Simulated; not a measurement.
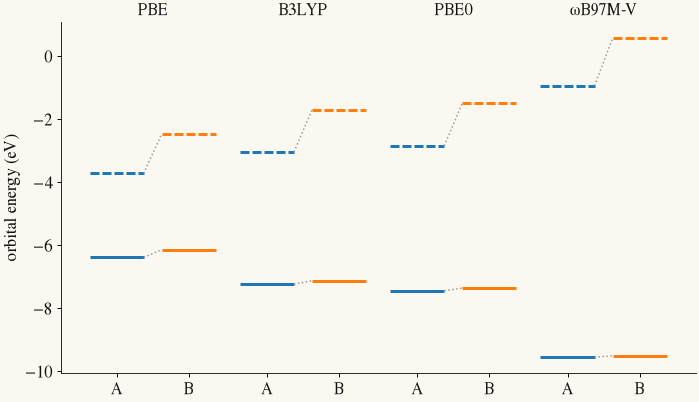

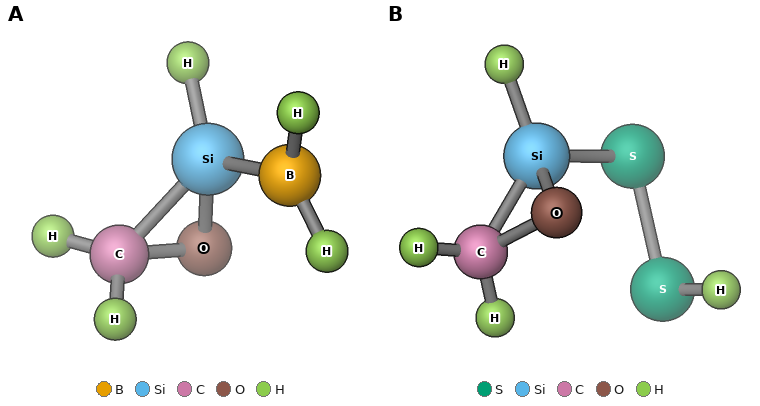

One change: A, CH₅BOSi (SMILES B[Si@@H]1CO1), becomes B, CH₄OS₂Si (SMILES SS[Si@H]1CO1). BH₂ on Si is replaced by HS₂. HOMO (solid) and LUMO (dashed) computed in def2-TZVPP at PBE0-D4/def2-TZVP geometries, both minima by their frequencies, gas phase. Empty levels above zero depend strongly on the basis.

Q: What does the change do to HOMO and LUMO?

A: PBE: the HOMO rises by 0.24 eV, the LUMO rises by 1.26 eV, and the separation goes from 2.67 to 3.68 eV. B3LYP: the HOMO rises by 0.11 eV, the LUMO rises by 1.33 eV, and the separation goes from 4.20 to 5.42 eV. PBE0: the HOMO rises by 0.08 eV, the LUMO rises by 1.35 eV, and the separation goes from 4.60 to 5.87 eV. ωB97M-V: the HOMO rises by 0.05 eV, the LUMO rises by 1.51 eV, and the separation goes from 8.62 to 10.08 eV.

Q: Do the functionals agree on the effect?

A: They agree on the direction for both levels; the HOMO shift lies between 0.05 and 0.24 eV and the LUMO shift between 1.26 and 1.51 eV, while the separations themselves differ by up to 6.4 eV between functionals.

Note: one conformer of each flexible molecule.
